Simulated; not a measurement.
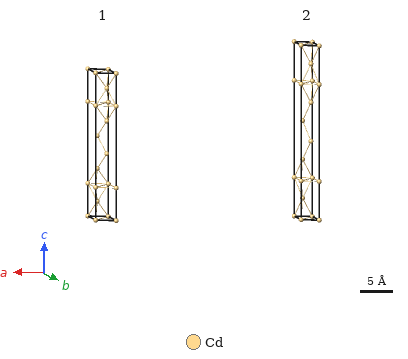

Two geometries of solid Cd (built on the samarium (9R)_166 type) (coarse preliminary run), drawn at one scale. One is the start of a relaxation, the other its converged end. The picture is a ball-and-stick view of the conventional cell (3 times the calculation's cell), seen from a free direction. Lengths and directions refer to the drawn axes.

Level of theory: DFT r2SCAN, scalar-relativistic, plane waves, PAW. Set-up: plane-wave cutoff 500 eV; k-point mesh 6 × 6 × 6; occupations gaussian; smearing width 0.1 eV; no spin polarisation; cell and atoms relaxed; force threshold 0.04 eV/Å; at most 70 steps.

### Which of the two is the end point?

Structure 2 is the relaxed one. Case: samarium (9R) type (R-3m, No. 166). After 8 accepted moves (11 points after the start) the energy has fallen by 139 meV per atom. The largest force component goes from 0.039 to 0.0027 eV/Å. The pressure goes from −4.53 to 0.14 GPa. The line search rejected the trial steps at points 3, 9 of the run. The SCF was repeated once at an unchanged geometry on a basis and grid sized afresh for the cell, which shifted the energy by 0.9 meV per atom at most. The largest moves relative to the cell, 0.009 Å, are those of Cd atoms. The drawn cell changes as follows: a = b 3.302 → 2.913 Å (−11.8 %), c 23.934 → 28.362 Å (+18.5 %); the volume changes by −7.8 %. Near-neighbour distances that change, for instance: Cd–Cd 3.302 → 2.913 Å, Cd–Cd 3.272 → 3.580 Å, Cd–Cd 3.272 → 3.556 Å. The space group stays R-3m (No. 166).

Timing: the r2SCAN cell relaxation behind this (3 atoms in its input) needed 54 s of wall time on 4 threads (processor not recorded). The program was a development build.
